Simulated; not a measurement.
# MgO (001) on Fe(100): work function and capacitance, part 4 of 6

How does MgO (001) on Fe(100) act as a gate dielectric or work-function layer?

Plane-wave DFT, PBEsol, built-in PAW.

So far, work function, upper face (eV): step 2 (the bare metal) 4.03; step 3 (7 atoms, units 1) 2.51.

### 6. Film on the metal, relaxed, 9 atoms, units 2 (continued)

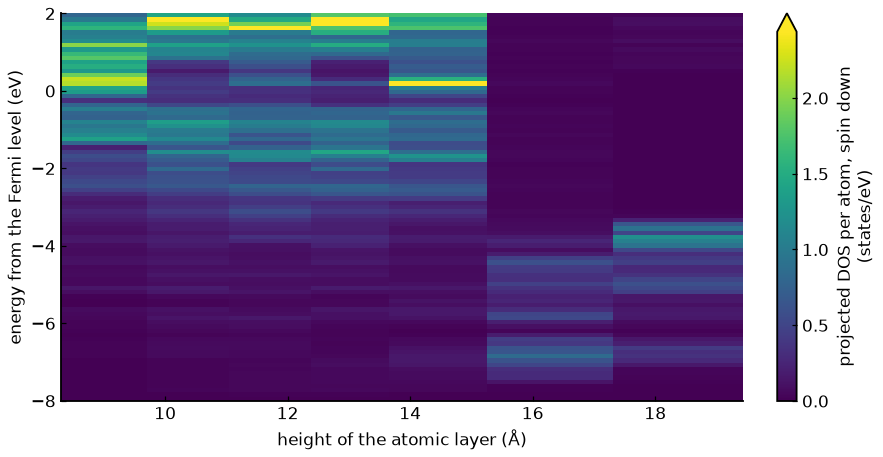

Projected DOS per atom, spin down over height of the atomic layer and energy from the Fermi level. Layers: Fe Fe Fe Fe Fe MgO MgO from below.

Site moment by atom:

```tsv
atom	site moment (μB)
Fe1	3.00
Fe2	2.44
Fe3	2.46
Fe4	2.44
Fe5	2.50
Mg6	-0.01
O7	0.03
Mg8	0.00
O9	0.00
```

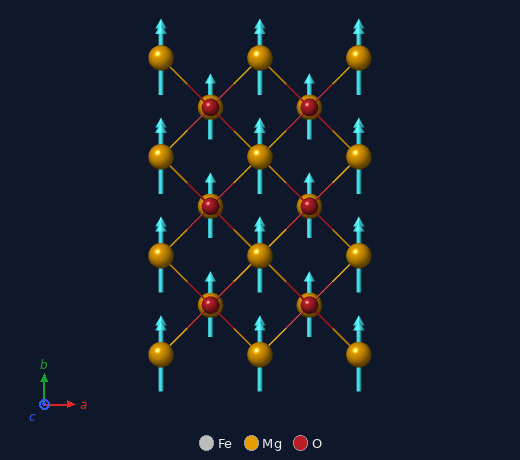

Site moment as arrows, the longest 3.00 μB. Up and down stand for the sign. Arrows give size and sign along the axis of quantisation, drawn up and down the page. Fe lies hidden behind other atoms in this view. 2×3×1 cells are drawn. Some periodic images of atoms are drawn too.

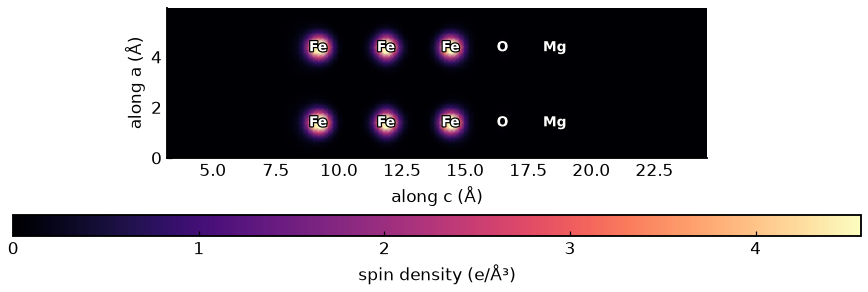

Spin density in the ca plane at fractional y = 0.000, with atoms of Fe and O and Mg within 0.2 Å of it. The map starts off the cell's origin, so that atoms lie inside it. The far vacuum is left out of the map.

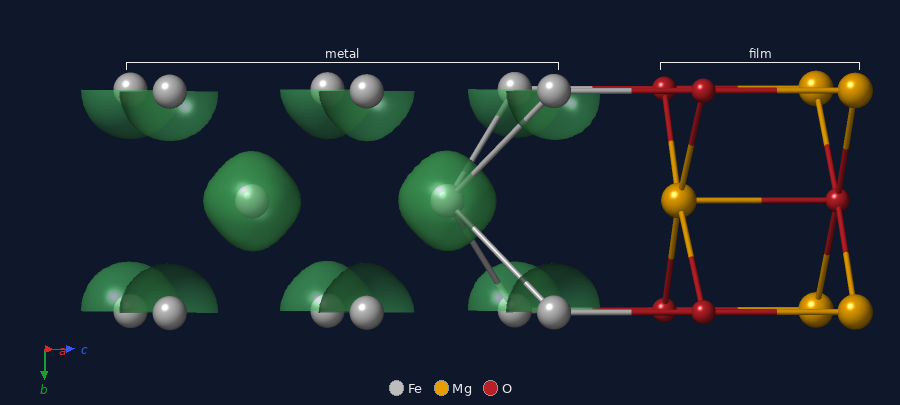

Surface of spin density = 0.62 e/Å³, which holds about 70 % of the integral of its size.

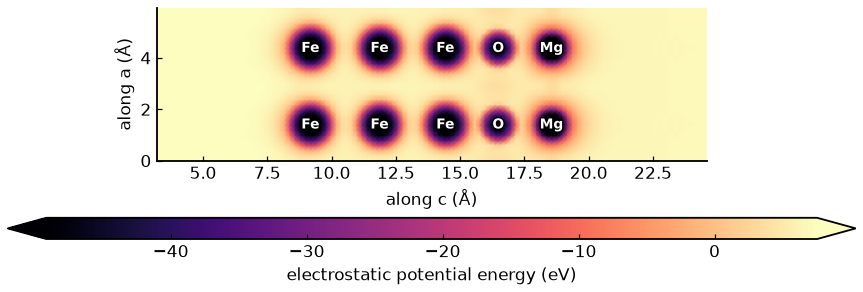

Electrostatic potential energy in the ca plane at fractional y = 0.000, with atoms of Fe and O and Mg within 0.2 Å of it. With pseudopotentials it is smooth inside the atoms' cores, unlike the true potential. The map starts off the cell's origin, so that atoms lie inside it. The far vacuum is left out of the map.

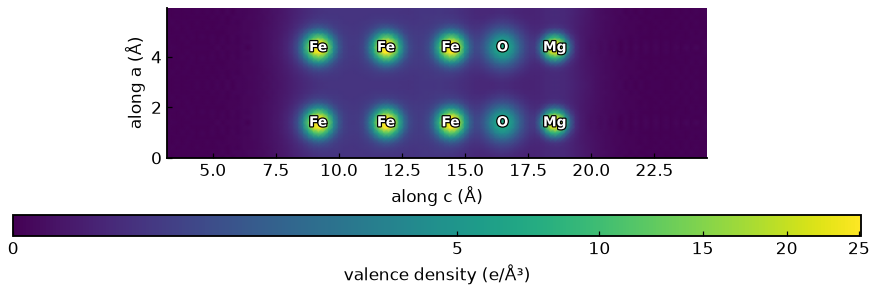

Valence density in the ca plane at fractional y = 0.000, with atoms of Fe and O and Mg within 0.2 Å of it. It is the smooth field of the valence electrons, not physical close to the nuclei. The map starts off the cell's origin, so that atoms lie inside it. The colour scale is stretched toward low values. The far vacuum is left out of the map.

The relaxation took 6 steps and lowered the energy by 0.19 eV; the largest force on the free atoms ends at 0.0068 eV/Å.

The work function is now 2.06 eV, -1.97 eV from the bare metal.

### 7. Single point, 9 atoms, units 2, field 0.1 V/Å

Input file input.yaml:

```yaml
crystal:
  lattice:
    - [2.97691955, 0.0, 0.0]
    - [0.0, 2.97691955, 0.0]
    - [0.0, 0.0, 27.7584719083]
  atoms:
    - { symbol: Fe, position: [0.0, 0.0, 0.3242253403], spin: 2.5 }
    - { symbol: Fe, position: [0.5, 0.5, 0.3744304806], spin: 2.5 }
    - { symbol: Fe, position: [0.0, 0.0, 0.4211571123], spin: 2.5 }
    - { symbol: Fe, position: [0.5, 0.5, 0.4704802224], spin: 2.5 }
    - { symbol: Fe, position: [0.0, 0.0, 0.5132822784], spin: 2.5 }
    - { symbol: Mg, position: [0.5, 0.5, 0.5843837799] }
    - { symbol: O, position: [0.0, 0.0, 0.5867822832] }
    - { symbol: Mg, position: [0.0, 0.0, 0.661455614] }
    - { symbol: O, position: [0.5, 0.5, 0.662425806] }
magnetization:
  spin_polarized: true
kpoints:
  mp_grid: { grid: [12, 12, 1] }
hamiltonian:
  xc: pbesol
scf:
  occupations: { method: fermi_dirac, width: 0.1 }
  convergence: { dr2_threshold: 1.0e-10 }
efield:
  axis: 3
  dipole_correction: true
  ramp_position: 0.9536
  ramp_width: 0.0817
  amplitude: 0.1
output:
  write_potential: true
  write_density: true
  volumetric_format: npy
```

Run with:

```sh
$ dft run input.yaml --threads 4 --pin off --max-ram 8192MiB --backend cpu --events-out ev --progress --plain --runs-dir out
```

Numbers of over 12 decimals in the logs are rounded to 6 here.

What it wrote:

```text
[...]
Crystal: 9 atoms, lattice volume = 245.997 Å³
Basis set: ecut = 420 eV, 4649 PW (Γ)
Bands: 75, of which v1, the nominal top of the filled ones, is band 56 counted from 1 (55 counted from 0)
Symmetry: 8 space group operations
k-points: 28 of 144
[...]
Starting moments: Σ|m| = 12.5 μB on 5 of 9 sites
[...]
k-point 1 ↑: bands = [... 52 lower, 2.2736, 2.2739, 2.3996, 2.5619, 2.8501, 2.9471, 3.0292, 3.3091, ... 15 higher]
  k-point 2 ↑: bands = [... 52 lower, 2.3755, 2.3981, 2.5491, 2.6776, 2.8957, 3.0590, 3.0631, 3.2558, ... 15 higher]
  k-point 27 ↓: bands = [... 52 lower, 5.3324, 5.3517, 5.7285, 5.7677, 5.8542, 5.8542, 5.9009, 5.9335, ... 15 higher]
[key lines of the parts left out:]
SCF converged after 18 iterations
Magnetization: 13.0470 μB (62.5235 up, 49.4765 down)
Free energy (F): -27192.339783 eV
Fermi energy:    4.193339 eV
Dipole field:    D = 0.108313 V/Å  (p = 0.147248 e·Å, saw-weighted, corrected)
```

Wall time 62 s (4 threads of Arm Neoverse V1, shared host); peak memory 1.4 GiB; 4.1 min of CPU time.

The dipole is 0.147 e·Å.

### 8. Atoms held, 9 atoms, units 2, field -0.1 V/Å

input.yaml: that of step 7 with these lines changed.

```diff
@@ -29,3 +29,3 @@
   ramp_width: 0.0817
-  amplitude: 0.1
+  amplitude: -0.1
 output:
```

What it wrote:

```text
[...]
Crystal: 9 atoms, lattice volume = 245.997 Å³
Basis set: ecut = 420 eV, 4649 PW (Γ)
Bands: 75, of which v1, the nominal top of the filled ones, is band 56 counted from 1 (55 counted from 0)
Symmetry: 8 space group operations
k-points: 28 of 144
[...]
Starting moments: Σ|m| = 12.5 μB on 5 of 9 sites
[...]
k-point 1 ↑: bands = [... 52 lower, 2.3370, 2.3480, 2.4655, 2.6257, 2.9145, 3.0132, 3.0939, 3.3735, ... 15 higher]
  k-point 2 ↑: bands = [... 52 lower, 2.4398, 2.4684, 2.6126, 2.7427, 2.9631, 3.1234, 3.1278, 3.3202, ... 15 higher]
  k-point 27 ↓: bands = [... 52 lower, 5.3975, 5.4150, 5.7928, 5.8318, 5.9196, 5.9196, 5.9654, 5.9964, ... 15 higher]
[key lines of the parts left out:]
SCF converged after 19 iterations
Magnetization: 13.0460 μB (62.5230 up, 49.4770 down)
Free energy (F): -27192.322049 eV
Fermi energy:    4.257979 eV
Dipole field:    D = 0.021446 V/Å  (p = 0.029156 e·Å, saw-weighted, corrected)
```

Elapsed: 64 s, on 4 threads; peak memory 1.4 GiB; 4.2 min of CPU time.

The dipole is 0.0292 e·Å.

### 9. Response with the atoms held, 9 atoms, units 2

This step: plane-wave DFT, PBEsol, built-in PAW; a film on a metal in a field, atoms held.

The two fields give this film's response with the atoms held: the electronic part.

This step gave:

| Property | Result |
| --- | --- |
| equivalent conductor thickness p/(ε₀AE) | 12.06 Å |
| distance between the outer atoms | 9.388 Å |
| vacuum-equivalent thickness | -0.9012 Å |
| film thickness | 4.140 Å |

Local field over the applied field, running mean. From the potentials at -0.1 and 0.1 V/Å; running mean over 1.394 and then 2.105 Å. The local field over applied field by z:

```tsv
z (Å)	local field over applied field
6	0.898
8	0.240
10	-0.00932
12	-4.5e-4
14	0.0225
16	0.140
18	0.159
20	0.577
22	0.956
```

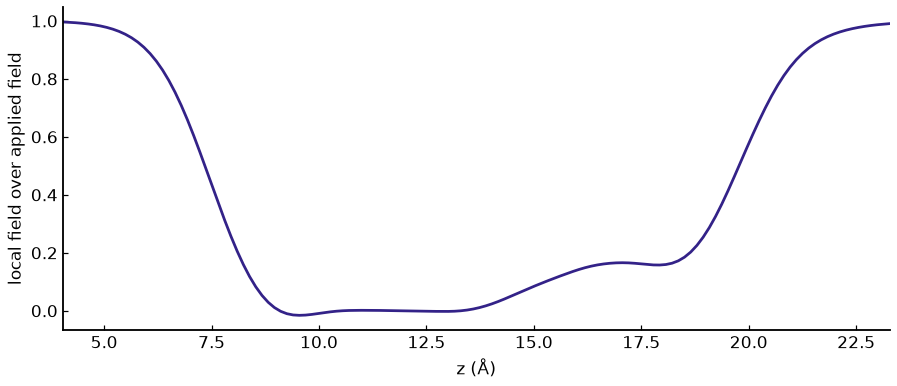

Local field over applied field, plotted against z.

The induced electron density oscillates, so the rows of the table below give means over windows of 1 Å about each position, cut where the curve ends. Its maxima inside the range that stand out by 2 % of the span (Å: e/Å³ per V/Å): 7.8: 0.00370, 10.0: 1.1e-4, 12.6: 1.1e-4, 14.2: 3.8e-4, 15.6: 6.6e-4, 17.8: 0.00153, 18.7: 4.9e-4. Its minima: 9.0: -0.00123, 10.6: -9.0e-5, 13.9: -1.7e-4, 14.7: -0.00156, 16.9: -0.00114, 18.4: -4.9e-4, 19.5: -0.00317.

Electrons, planar mean, per unit field. The induced electron density by z; means over each step:

```tsv
z (Å)	induced electron density (e/Å³ per V/Å)
5	1.1e-4
6	5.7e-4
7	0.00222
8	0.00304
9	-4.2e-4
10	-9.1e-6
11	5.3e-6
12	8.7e-6
13	1.2e-5
14	-5.5e-5
15	-8.0e-4
16	1.1e-4
17	-5.1e-4
18	6.8e-4
19	-0.00151
20	-0.00238
21	-7.7e-4
22	-2.1e-4
23	-7.1e-5
```

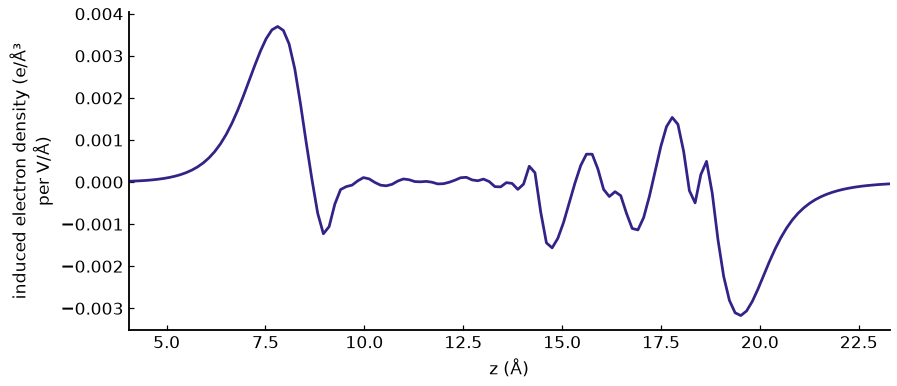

Induced electron density, plotted against z.

By hand: between -0.1 and 0.1 V/Å the dipole changes by 0.1181 e·Å, a slope of 0.5905 e·Å²/V. A perfect conductor of thickness t has p = ε₀AEt, so t = 180.95 × 0.5905 / 8.862 = 12.06 Å (e/ε₀ = 180.95 V·Å, A in Å²).

From the metal's top layer to the film's top atom it is 4.1 Å, gap included. Seen from far outside, the potential is that of a bare conductor whose surface lies 0.90 Å over the top atom: the vacuum-equivalent thickness, -0.90 Å.

### 10. Film on the metal, relaxed, 11 atoms, units 3

This step: plane-wave DFT, PBEsol, built-in PAW.

System of this step: 3 units of MgO (001) on Fe(100). The cell holds 11 atoms: 5 Fe, 3 Mg and 3 O. Cell: a = 2.977 Å, b = 2.977 Å, c = 29.863 Å, α = 90.0°, β = 90.0°, γ = 90.0°. Regions: metal, 5 atoms (5 Fe); film, 6 atoms (3 Mg and 3 O). Vacuum lies along c.

The next thickness, treated alike, to see whether the work function has settled and what the added layers screen.

Input file input.yaml:

```yaml
crystal:
  lattice:
    - [2.97691955, 0.0, 0.0]
    - [0.0, 2.97691955, 0.0]
    - [0.0, 0.0, 29.8634719083]
  atoms:
    - { symbol: Fe, position: [0.0, 0.0, 0.3013715226], spin: 2.5 }
    - { symbol: Fe, position: [0.5, 0.5, 0.3480378306], spin: 2.5 }
    - { symbol: Fe, position: [0.0, 0.0, 0.3947041386], spin: 2.5 }
    - { symbol: Fe, position: [0.5, 0.5, 0.4413704465], spin: 2.5 }
    - { symbol: Fe, position: [0.0, 0.0, 0.4880367545], spin: 2.5 }
    - { symbol: Mg, position: [0.5, 0.5, 0.5576535762] }
    - { symbol: O, position: [0.0, 0.0, 0.5576535762] }
    - { symbol: Mg, position: [0.0, 0.0, 0.6281410268] }
    - { symbol: O, position: [0.5, 0.5, 0.6281410268] }
    - { symbol: Mg, position: [0.5, 0.5, 0.6986284774] }
    - { symbol: O, position: [0.0, 0.0, 0.6986284774] }
magnetization:
  spin_polarized: true
kpoints:
  mp_grid: { grid: [12, 12, 1] }
hamiltonian:
  xc: pbesol
scf:
  occupations: { method: fermi_dirac, width: 0.1 }
  convergence: { dr2_threshold: 1.0e-09 }
efield:
  axis: 3
  dipole_correction: true
  ramp_position: 0.97
  ramp_width: 0.06
relax:
  f_tol: 0.01
  max_steps: 90
  constraints: [{ sites: [0, 1] }]
output:
  write_potential: true
  write_density: true
  volumetric_format: npy
```

What it wrote:

```text
[...]
Crystal: 11 atoms, lattice volume = 264.652 Å³
Basis set: ecut = 420 eV, 4991 PW (Γ), exchange–correlation on 40×40×400 points (8 copies of the dense FFT grid, shifted against one another)
Bands: 85, of which v1, the nominal top of the filled ones, is band 64 counted from 1 (63 counted from 0)
[...]
- { symbol: Fe, position: [0.5, 0.5, 0.437289] }
    - { symbol: Fe, position: [0, 0.0, 0.477048] }
    - { symbol: Mg, position: [0.5, 0.5, 0.542684] }
    - { symbol: O, position: [0, 0.0, 0.545365] }
    - { symbol: Mg, position: [0, 0.0, 0.615323] }
    - { symbol: O, position: [0.5, 0.5, 0.614573] }
    - { symbol: Mg, position: [0.5, 0.5, 0.684765] }
    - { symbol: O, position: [0, 0.0, 0.686404] }
[key lines of the parts left out:]
SCF converged after 12 iterations
Magnetization: 13.0232 μB (70.5116 up, 57.4884 down)
Free energy (F): -29668.204553 eV
Fermi energy:    4.739080 eV
Dipole field:    D = 0.060983 V/Å  (p = 0.089191 e·Å, saw-weighted, corrected)
Work function:   Φ+ = 2.0509 eV   Φ− = 3.8720 eV
```

Wall time 5.2 min (4 threads); peak memory 1.3 GiB; 20 min of CPU time.

Relaxation path:

```tsv
step	energy less that of the first step (eV)	largest force component (eV/Å)
1	0.0000	0.9804
2	-0.1393	0.4742
3	-0.1944	0.2327
4	-0.1973	0.1353
5	-0.1980	0.2067
6	-0.1995	0.0053
```

Forces are held to the 8 operations that the run works with; a distortion that breaks them can't arise in this run.

The atoms that moved most (Å):

```tsv
atom	dx	dy	dz	length
Mg6	0.000	0.000	-0.447	0.447
Mg10	0.000	0.000	-0.414	0.414
O9	0.000	0.000	-0.405	0.405
Mg8	0.000	0.000	-0.383	0.383
O7	0.000	0.000	-0.367	0.367
O11	0.000	0.000	-0.365	0.365
Fe5	0.000	0.000	-0.328	0.328
Fe4	0.000	0.000	-0.122	0.122
```

The relaxation took 6 steps and lowered the energy by 0.20 eV; the largest force on the free atoms ends at 0.0053 eV/Å.

The work function is now 2.05 eV, -1.98 eV from the bare metal.

### 11. Single point, 11 atoms, units 3, field 0.1 V/Å

Input file input.yaml:

```yaml
crystal:
  lattice:
    - [2.97691955, 0.0, 0.0]
    - [0.0, 2.97691955, 0.0]
    - [0.0, 0.0, 29.8634719083]
  atoms:
    - { symbol: Fe, position: [0.0, 0.0, 0.3013715226], spin: 2.5 }
    - { symbol: Fe, position: [0.5, 0.5, 0.3480378306], spin: 2.5 }
    - { symbol: Fe, position: [0.0, 0.0, 0.3914486868], spin: 2.5 }
    - { symbol: Fe, position: [0.5, 0.5, 0.4372887625], spin: 2.5 }
    - { symbol: Fe, position: [0.0, 0.0, 0.4770482302], spin: 2.5 }
    - { symbol: Mg, position: [0.5, 0.5, 0.5426837007] }
    - { symbol: O, position: [0.0, 0.0, 0.5453648133] }
    - { symbol: Mg, position: [0.0, 0.0, 0.6153225014] }
    - { symbol: O, position: [0.5, 0.5, 0.614573276] }
    - { symbol: Mg, position: [0.5, 0.5, 0.6847651202] }
    - { symbol: O, position: [0.0, 0.0, 0.6864035089] }
magnetization:
  spin_polarized: true
kpoints:
  mp_grid: { grid: [12, 12, 1] }
hamiltonian:
  xc: pbesol
scf:
  occupations: { method: fermi_dirac, width: 0.1 }
  convergence: { dr2_threshold: 1.0e-10 }
efield:
  axis: 3
  dipole_correction: true
  ramp_position: 0.9563
  ramp_width: 0.0765
  amplitude: 0.1
output:
  write_potential: true
  write_density: true
  volumetric_format: npy
```

What it wrote:

```text
[...]
Crystal: 11 atoms, lattice volume = 264.652 Å³
Basis set: ecut = 420 eV, 4991 PW (Γ)
Bands: 85, of which v1, the nominal top of the filled ones, is band 64 counted from 1 (63 counted from 0)
Symmetry: 8 space group operations
k-points: 28 of 144
[...]
Starting moments: Σ|m| = 12.5 μB on 5 of 11 sites
[...]
k-point 1 ↑: bands = [... 60 lower, 2.7389, 2.7410, 2.8654, 3.0270, 3.3154, 3.4149, 3.4952, 3.7753, ... 17 higher]
  k-point 2 ↑: bands = [... 60 lower, 2.8416, 2.8629, 3.0144, 3.1425, 3.3609, 3.5240, 3.5289, 3.7224, ... 17 higher]
  k-point 27 ↓: bands = [... 60 lower, 5.7942, 5.8125, 6.1899, 6.2322, 6.3154, 6.3154, 6.3639, 6.3954, ... 17 higher]
[key lines of the parts left out:]
SCF converged after 19 iterations
Magnetization: 13.0246 μB (70.5123 up, 57.4877 down)
Free energy (F): -29668.216721 eV
Fermi energy:    4.658341 eV
Dipole field:    D = 0.104859 V/Å  (p = 0.153362 e·Å, saw-weighted, corrected)
```

Run time: 83 s. Hardware: 4 threads; peak memory 1.6 GiB; 5.4 min of CPU time.

The dipole is 0.153 e·Å.

### 12. Single point, 11 atoms, units 3, field -0.1 V/Å

input.yaml: that of step 11 with these lines changed.

```diff
@@ -31,3 +31,3 @@
   ramp_width: 0.0765
-  amplitude: 0.1
+  amplitude: -0.1
 output:
```

What it wrote:

```text
[...]
Crystal: 11 atoms, lattice volume = 264.652 Å³
Basis set: ecut = 420 eV, 4991 PW (Γ)
Bands: 85, of which v1, the nominal top of the filled ones, is band 64 counted from 1 (63 counted from 0)
Symmetry: 8 space group operations
k-points: 28 of 144
[...]
Starting moments: Σ|m| = 12.5 μB on 5 of 11 sites
[...]
k-point 1 ↑: bands = [... 60 lower, 2.8654, 2.8738, 2.9922, 3.1516, 3.4407, 3.5419, 3.6209, 3.9007, ... 17 higher]
  k-point 2 ↑: bands = [... 60 lower, 2.9669, 2.9940, 3.1388, 3.2685, 3.4892, 3.6494, 3.6546, 3.8478, ... 17 higher]
  k-point 27 ↓: bands = [... 60 lower, 5.9200, 5.9370, 6.3150, 6.3573, 6.4414, 6.4414, 6.4892, 6.5196, ... 17 higher]
[key lines of the parts left out:]
SCF converged after 19 iterations
Magnetization: 13.0215 μB (70.5107 up, 57.4893 down)
Free energy (F): -29668.198943 eV
Fermi energy:    4.783910 eV
Dipole field:    D = 0.015751 V/Å  (p = 0.023037 e·Å, saw-weighted, corrected)
```

It took 86 s on 4 threads; peak memory 1.6 GiB; 5.6 min of CPU time.

The dipole is 0.0230 e·Å.

[end of part 4 of 6]

[Logs are printed without paths, hosts, clocks, repeated set-up lines and the standing remarks that a program may print on its own settings, such as how far it seeks lower states.]

[Hosts, paths, dates, database ids (printed as entryN), source tags and the programs' standing remarks are cut or masked in the printed files.]

[Maps of the electrostatic potential energy from the program leave out the sawtooth potential of an applied field or a dipole correction, so their vacuum need not be flat; planar profiles and work functions include it.]
